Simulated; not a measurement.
# Run report: NbP, single-point calculation (part 1 of 2)

NbP (disordered cell, 22 atoms in the cell), computed with DFT PBE, scalar-relativistic, plane waves, PAW, no spin polarisation.

It belongs to a series of runs on one base structure; here: last frame at 1730 K on a finer mesh. Figures and captions count atoms from 1; the log counts them from 0 in places.

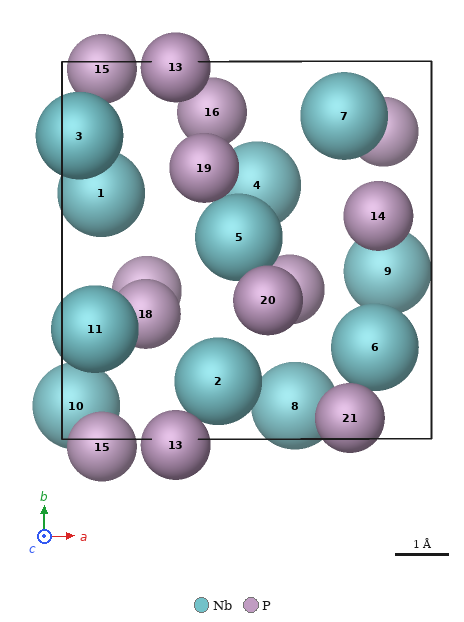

The structure (spheres-only view of the cell of the calculation, along the c axis; atoms are numbered from 1 in the order of the input). An atom can appear more than once, as a periodic image.

### Key numbers

| quantity | value |
| --- | --- |
| outcome | converged |
| electrons treated | 198 |
| free energy | −58393.3550 eV |
| Fermi energy | 14.595 eV |
| gap on the k-point mesh | none (metallic) |
| pressure | 5.20 GPa |
| largest force (length of the vector) | 3.840 eV/Å |
| hardware | 2 threads of AMD EPYC (Zen 3), 189 GiB of memory available, shared host |
| wall time | 1.8 min (CPU time 3.5 min) |
| peak memory | 1.1 GiB |

### Input
```yaml
crystal:
  lattice:
    - [7.099341, 0.007247, 0.097011]
    - [0.007247, 7.255308, 0.131698]
    - [0.097011, 0.131698, 7.112329]
  atoms:
    - { symbol: Nb, position: [0.1062916183, 0.651767191, 0.4155937659] }
    - { symbol: Nb, position: [0.4229941719, 0.1533095106, 0.6371609201] }
    - { symbol: Nb, position: [0.0474039373, 0.8043601104, 0.8108222683] }
    - { symbol: Nb, position: [0.5285490485, 0.6723281683, 0.1772793391] }
    - { symbol: Nb, position: [0.4787607499, 0.5342982777, 0.6037956543] }
    - { symbol: Nb, position: [0.8468218658, 0.2427672255, 0.4962877637] }
    - { symbol: Nb, position: [0.7637469055, 0.8555183018, 0.4870789245] }
    - { symbol: Nb, position: [0.6303456497, 0.0884463137, 0.1645448466] }
    - { symbol: Nb, position: [0.8809138129, 0.4443879718, 0.0832657558] }
    - { symbol: Nb, position: [0.0388518297, 0.0888772928, 0.2047510988] }
    - { symbol: Nb, position: [0.0890768179, 0.2918720436, 0.7827413214] }
    - { symbol: P, position: [0.6162948555, 0.3962365015, 0.3387611406] }
    - { symbol: P, position: [0.3076389917, 0.9847265488, 0.9329321798] }
    - { symbol: P, position: [0.856216443, 0.5907545302, 0.6812151833] }
    - { symbol: P, position: [0.1081377841, 0.9808226506, 0.5314902645] }
    - { symbol: P, position: [0.406064174, 0.8654849974, 0.4380574052] }
    - { symbol: P, position: [0.8703590993, 0.8137350575, 0.1299668386] }
    - { symbol: P, position: [0.2269277138, 0.3320550322, 0.4536581967] }
    - { symbol: P, position: [0.3851423767, 0.7185404542, 0.8311283285] }
    - { symbol: P, position: [0.5577514092, 0.3674521389, 0.947830602] }
    - { symbol: P, position: [0.7790371808, 0.0556052664, 0.8275385232] }
    - { symbol: P, position: [0.2295457945, 0.3930977769, 0.0379741292] }
basis:
  ecutwfc: 420
kpoints:
  mp_grid: { grid: [3, 3, 3] }
hamiltonian:
  xc: pbe
scf:
  occupations: { method: fermi_dirac, width: 0.1491 }
output:
  forces: true
  stress: true
  eigenvalues: true
  populations: true
  write_density: true
  write_potential: true
  elf: true
  volumetric_format: npy
```

Command:
```bash
dft run input.yaml --threads 2 --pin off --max-ram 5120MiB --backend cpu --events-out ev --progress --plain --runs-dir out
```

### Output
```
band count auto-derived: 124 (N_el = 198.0; filled up to band 99; 121 by the electrons, moments and atoms)
Engine: dft, x86_64-unknown-linux-gnu
Pseudopotentials: kind: paw
Pseudopotential: Nb, paw, valence charge 13, recommended cutoff 420 eV (normal), Nb.paw
Pseudopotential: P, paw, valence charge 5, recommended cutoff 420 eV (normal), P.paw
Functional definition: PBE
  parameter kappa = 0.804
  parameter beta = 0.06672455060314922
  exchange = pbe_x(kappa = kappa, mu = beta*pi^2/3)
  correlation = pbe_c(beta = beta)
Crystal: 22 atoms, lattice volume = 366.150 Å³
Basis set: ecut = 420 eV, 7133 PW (Γ), exchange–correlation on 96×100×96 points (8 copies of the dense FFT grid, shifted against one another)
Bands: 124, of which v1, the nominal top of the filled ones, is band 99 counted from 1 (98 counted from 0)
Symmetry: 1 space group operations
Space group: P1 (ITA 1), of the structure as read, at distance tolerance 7.2e-5 Å
k-points: 14 of 27 (time reversal used)
Non-local potential: Nb, projectors of the file, l = 0: 3, l = 1: 2, l = 2: 2, l = 3: 1
Non-local potential: P, projectors of the file, l = 0: 2, l = 1: 2, l = 2: 2
PAW form: soft (Blöchl's): semilocal exchange-correlation on the pseudo side does not see the compensation charge
PAW one-centre angular grid: Nb, 590 points (default); XC on 64 Gauss nodes
PAW one-centre angular grid: P, 110 points (default); XC on 64 Gauss nodes
Initial density: superposition of atomic densities (neutral atoms: chi_scale 0, normalization atom), corrected by the library's trained network
Initial wavefunctions: pseudopotential atomic-orbital guess
Functional: x = pbe(κ = 0.804, μ = 0.2195149727645171), c = pbe(β = 0.06672455060314922)
SCF iter   1: F=—  HF=-58393.388428 eV  |F-HF|=—  |Δ(HF+E_count)|=         —  Δρ=7.14e-3  dr2=3.71e-1  ethr=1.77e-3  ⟨swp⟩=7.0  Hψ=7456  notcnv=0
preconditioner: auto → Kerker (q_TF=auto, 2.463 Å⁻¹)  [metal: Δε(μ)=0.037 eV  Ē_g=6.196 eV  σ=0.149 eV  W_gap=0.06  n_scr=82 (ndim 8)  ℏωp=20.4 eV  f_vac=0.000  D(μ)=15.53/eV (n_scr^D=130)]
SCF iter   2: F=—  HF=-58393.365682 eV  |F-HF|=—  |Δ(HF+E_count)|=   2.27e-2  Δρ=4.05e-3  dr2=1.19e-1  ethr=1.87e-4  ⟨swp⟩=1.0  Hψ=2002  notcnv=0
SCF iter   3: F=—  HF=-58393.355574 eV  |F-HF|=—  |Δ(HF+E_count)|=   1.01e-2  Δρ=6.81e-4  dr2=4.28e-3  ethr=5.99e-5  ⟨swp⟩=2.4  Hψ=2169  notcnv=0
SCF iter   4: F=—  HF=-58393.355090 eV  |F-HF|=—  |Δ(HF+E_count)|=   4.84e-4  Δρ=2.56e-4  dr2=5.88e-4  ethr=2.16e-6  ⟨swp⟩=2.1  Hψ=2331  notcnv=0
SCF iter   5: F=—  HF=-58393.355028 eV  |F-HF|=—  |Δ(HF+E_count)|=   6.19e-5  Δρ=6.97e-5  dr2=3.57e-5  ethr=2.97e-7  ⟨swp⟩=2.1  Hψ=2353  notcnv=0
SCF iter   6: F=—  HF=-58393.355045 eV  |F-HF|=—  |Δ(HF+E_count)|=   1.68e-5  Δρ=1.88e-5  dr2=3.07e-6  ethr=1.80e-8  ⟨swp⟩=2.1  Hψ=2358  notcnv=0
SCF iter   7: F=—  HF=-58393.355045 eV  |F-HF|=—  |Δ(HF+E_count)|=  3.78e-10  Δρ=5.22e-6  dr2=2.25e-7  ethr=1.55e-9  ⟨swp⟩=2.0  Hψ=2464  notcnv=0
SCF iter   8: F=-58393.355045 eV  HF=-58393.355045 eV  |F-HF|=3.46e-9  |Δ(HF+E_count)|=  1.67e-10  Δρ=1.48e-6  dr2=1.45e-8  ethr=5.05e-11  ⟨swp⟩=11.1  Hψ=11618  notcnv=0
SCF 1 converged in 8 iterations: F = -58393.355045 eV  dr2 = 1.45e-8
  greatest PAW one-centre occupation: 0.998 electrons in one spin orbital (limit 2), on the Nb atom at site 5 (counted from 0), in its partial waves of l = 0
```

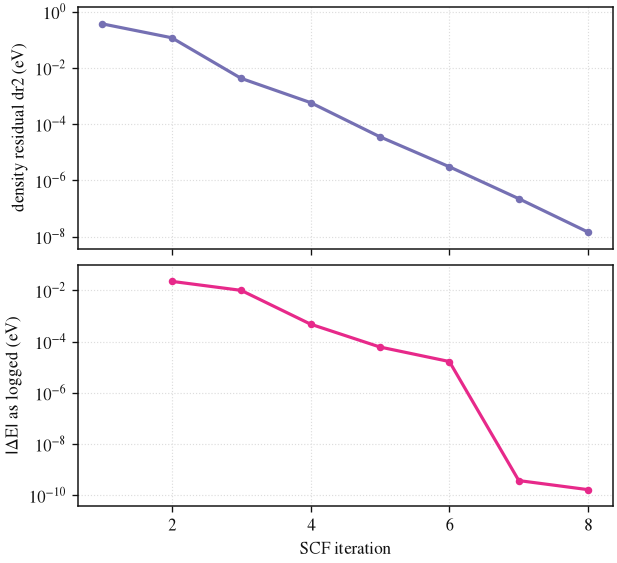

Convergence of the self-consistent field: density residual dr2 and size of the energy change against the SCF iteration. The residual falls at every step.

```
SCF converged after 8 iterations
Free energy (F): -58393.355045 eV
Harris-Foulkes:  -58393.355045 eV  (|F-HF|=3.46e-9)
Internal energy: -58392.211021 eV  (E = F + TS)
E sigma→0 (E₀):  -58392.783033 eV
Entropy (-TS):   -1.144024 eV (-52.001 meV/atom)
Fermi energy:    14.595036 eV
--- Per-component energies (eV) ---
  E_band       = -876.790426
  E_kinetic    = 5153.963757
  E_local      = -10704.976814  (includes V_loc(G=0)·N_el)
  E_nonlocal   = 1691.342807
  E_hartree    = 3640.991664
  E_xc         = -2623.017225
  E_vxc        = -3032.566481  (∫ρ·V_xc dr)
  E_paw        = -40071.773670  (= ΣΔE_a)
  E_vpaw       = -1266.537916  (= ΣTr[D̂ρ^β])
  E_aug_tail   = 0.000113  (compensation charges beyond the density's cutoff)
  E_ewald      = -15478.741652
  E_smearing   = -1.144024  (= −TS)
  E_closure    = -0.000000  (closes the sum)
  Σ components = -58393.355045   (vs F -58393.355045, Δ=0.00e0)
--- Forces (eV/Å), atoms counted from 1 ---
  atom   1  Nb     0.11833697    -0.03256654    -1.05362444
  atom   2  Nb     2.96092742    -1.78652246     0.44137980
  atom   3  Nb    -0.48336842     0.71584617     2.24549831
  atom   4  Nb    -0.93263995     0.78216548    -1.59367038
  atom   5  Nb     0.33045667    -0.78225642    -0.97703085
  atom   6  Nb     0.79507329     0.63653663     1.14316721
  atom   7  Nb    -0.47407594     0.72280457     0.59344306
  atom   8  Nb    -1.04443139    -0.10784892    -0.81380892
  atom   9  Nb    -1.26976976     1.26182884     0.57832027
  atom  10  Nb     1.94857842     0.06835563    -1.40395544
  atom  11  Nb    -1.43982383    -1.02696789    -1.29543282
  atom  12  P     -0.18438266    -1.05681115    -2.07441195
  atom  13  P      1.07336051     2.05115938     1.80914337
  atom  14  P     -1.24159716    -3.57799353    -0.63617237
  atom  15  P     -0.15274341     0.73787620    -0.92568776
  atom  16  P      0.88555245    -0.98661228    -0.68875711
  atom  17  P     -1.19686546    -2.00701183     0.93504099
  atom  18  P     -1.49394614     0.84041361    -1.24154040
  atom  19  P      0.07352288     1.44297869     3.44885855
  atom  20  P     -0.12460417     0.28259793    -0.39337849
  atom  21  P      0.65275341     0.61075047    -0.89508381
  atom  22  P      1.19966831     1.21129186     2.79770451
  max |Σ_I F_I| component: 1.80e-5 eV/Å
--- Stress (GPa, compression-positive) ---
        5.175925      -3.614499       0.270060
       -3.614499       3.020457       2.796559
        0.270060       2.796559       7.404841
  P = ⅓ Tr σ = 5.2004 GPa (52.004 kbar)
--- Band table (eV; the first three rows and the last of 14) ---
  k-point 0: bands = ["-40.5194", "-40.4410", "-40.4162", "-40.3528", "-40.3152", "-40.3069", "-40.2824", "-40.2245", "-40.2016", "-40.1792", "-39.9814", "-16.8912", "-16.8512", "-16.7970", "-16.7904", "-16.7585", "-16.7392", "-16.7100", "-16.6972", "-16.6728", "-16.6547", "-16.6279", "-16.6193", "-16.5771", "-16.5651", "-16.5458", "-16.5269", "-16.5001", "-16.4620", "-16.4336", "-16.4109", "-16.3901", "-16.3820", "-16.3697", "-16.3516", "-16.3030", "-16.2612", "-16.2378", "-16.1430", "-16.1069", "-16.0544", "-15.9886", "-15.9378", "-15.7927", "0.9501", "2.0997", "2.4485", "3.2511", "3.4805", "3.7385", "3.8943", "4.2588", "4.6465", "5.1083", "5.3501", "8.1698", "8.3195", "8.3883", "8.6728", "8.7991", "8.9034", "9.4057", "9.4232", "9.7778", "9.8350", "10.0884", "10.1636", "10.3118", "10.4052", "10.5269", "10.7004", "10.7569", "10.8084", "11.0547", "11.2909", "11.3733", "11.5441", "11.7054", "11.7421", "11.9166", "12.2078", "12.4114", "12.4780", "12.6163", "12.7647", "12.8846", "13.0567", "13.1603", "13.2853", "13.3763", "13.4902", "13.5759", "13.6902", "13.8912", "14.0113", "14.1989", "14.3189", "14.4899", "14.5659", "14.7244", "14.8305", "15.0190", "15.0211", "15.2451", "15.3775", "15.4362", "15.5224", "15.6183", "15.6541", "16.0143", "16.0544", "16.2479", "16.3677", "16.5905", "16.6606", "16.6927", "16.8355", "16.9770", "17.0280", "17.1477", "17.2634", "17.3518", "17.4820", "17.5821"]
```
